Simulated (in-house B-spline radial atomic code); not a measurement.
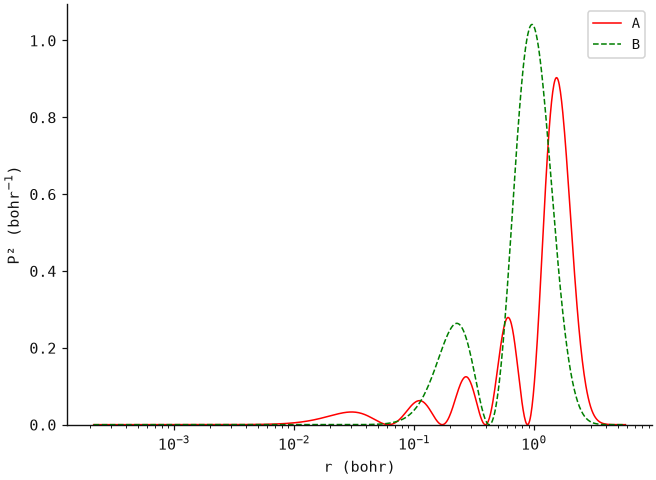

The Np⁶⁺ ion in the configuration [Rn] 5f1 (open shells shared over both j by 2j + 1). Theory: Dirac-Hartree-Fock, average of configuration, Fermi nucleus, basis-set limit (computed with an in-house B-spline radial code).

The plot shows the radial probability densities P² (large components) of 5f5/2 and 6p3/2.

### Which curve belongs to which orbital?

A is 6p3/2; B is 5f5/2. 5f5/2: outer maximum at 0.962 bohr, ⟨r⟩ = 1.15 bohr, 1 node, eigenvalue −82.2 eV; 6p3/2: outer maximum at 1.54 bohr, ⟨r⟩ = 1.65 bohr, 4 nodes, eigenvalue −90.7 eV.

Time and hardware: a run of the calculation behind this took 1.9 s (wall time) on one thread (processor not recorded).
